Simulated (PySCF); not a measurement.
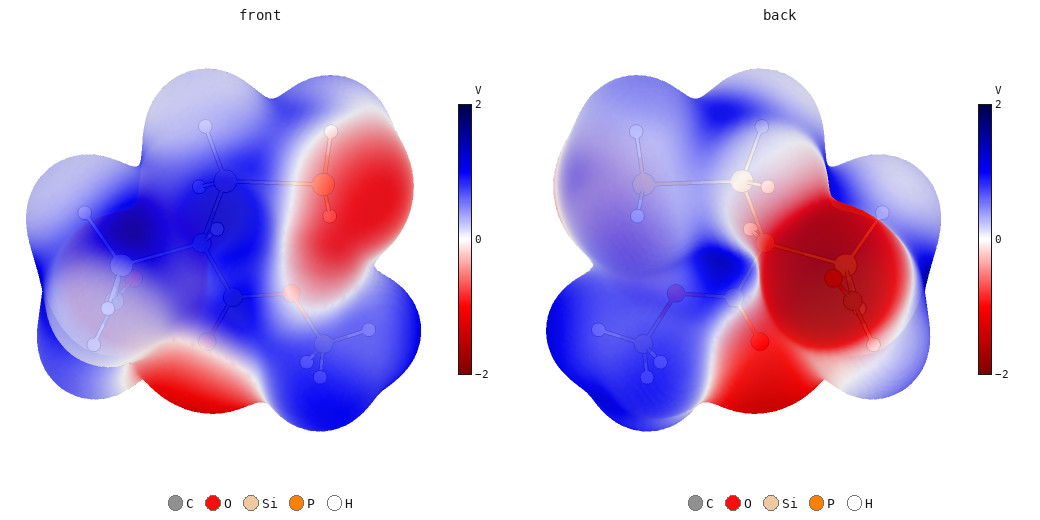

*C4H11O3PSi2. The electrostatic potential painted on the density surface at 0.002 e/bohr³, seen from the front and from behind; red is negative and blue positive.*

Geometry: GFN2-xTB.

These are results of PBE0/pcSseg-1, SCF density, gas phase, non-relativistic in PySCF, not measurements.

```json
{"atom": "C", "x (Å)": "2.7073", "y (Å)": "0.1870", "z (Å)": "-0.9612"}
{"atom": "O", "x (Å)": "1.3212", "y (Å)": "-0.0918", "z (Å)": "-1.0936"}
{"atom": "C", "x (Å)": "0.4785", "y (Å)": "0.6711", "z (Å)": "-0.3950"}
{"atom": "O", "x (Å)": "0.8506", "y (Å)": "1.5690", "z (Å)": "0.3342"}
{"atom": "C", "x (Å)": "-0.9424", "y (Å)": "0.3175", "z (Å)": "-0.5625"}
{"atom": "Si", "x (Å)": "-1.1985", "y (Å)": "-1.5082", "z (Å)": "-0.0113"}
{"atom": "P", "x (Å)": "0.3713", "y (Å)": "-2.6252", "z (Å)": "-1.1492"}
{"atom": "Si", "x (Å)": "-1.8505", "y (Å)": "1.6523", "z (Å)": "0.4442"}
{"atom": "C", "x (Å)": "-0.9413", "y (Å)": "1.5770", "z (Å)": "2.1305"}
{"atom": "O", "x (Å)": "-0.7141", "y (Å)": "0.5355", "z (Å)": "2.6960"}
{"atom": "H", "x (Å)": "2.9757", "y (Å)": "0.2875", "z (Å)": "0.0923"}
{"atom": "H", "x (Å)": "3.2293", "y (Å)": "-0.6515", "z (Å)": "-1.4152"}
{"atom": "H", "x (Å)": "2.9515", "y (Å)": "1.1168", "z (Å)": "-1.4790"}
{"atom": "H", "x (Å)": "-1.1858", "y (Å)": "0.3307", "z (Å)": "-1.6256"}
{"atom": "H", "x (Å)": "-2.5234", "y (Å)": "-1.8929", "z (Å)": "-0.5172"}
{"atom": "H", "x (Å)": "-1.1589", "y (Å)": "-1.6693", "z (Å)": "1.4384"}
{"atom": "H", "x (Å)": "-0.1416", "y (Å)": "-3.8788", "z (Å)": "-0.8455"}
{"atom": "H", "x (Å)": "1.2763", "y (Å)": "-2.6889", "z (Å)": "-0.1031"}
{"atom": "H", "x (Å)": "-1.6825", "y (Å)": "2.9800", "z (Å)": "-0.1418"}
{"atom": "H", "x (Å)": "-3.2572", "y (Å)": "1.2767", "z (Å)": "0.5882"}
{"atom": "H", "x (Å)": "-0.5744", "y (Å)": "2.5224", "z (Å)": "2.5758"}
```

### Which sites attract a positive test charge, and which a negative one?

A positive charge is drawn to the negative regions and a negative charge to the positive ones. The most negative region (about −1.7 V) lies over O10, the most positive (about +1.4 V) over Si8. O10 is a likely acceptor of a hydrogen bond.

### How polar is the molecule by this calculation?

Its dipole moment is 1.90 D.

Cost: the PBE0/pcSseg-1 NMR shielding run behind this (21 atoms in its input) took 3.3 min of wall time on one thread of Intel Xeon at 2.5 GHz, with a peak memory of 1.1 GiB. The host was shared with other jobs.
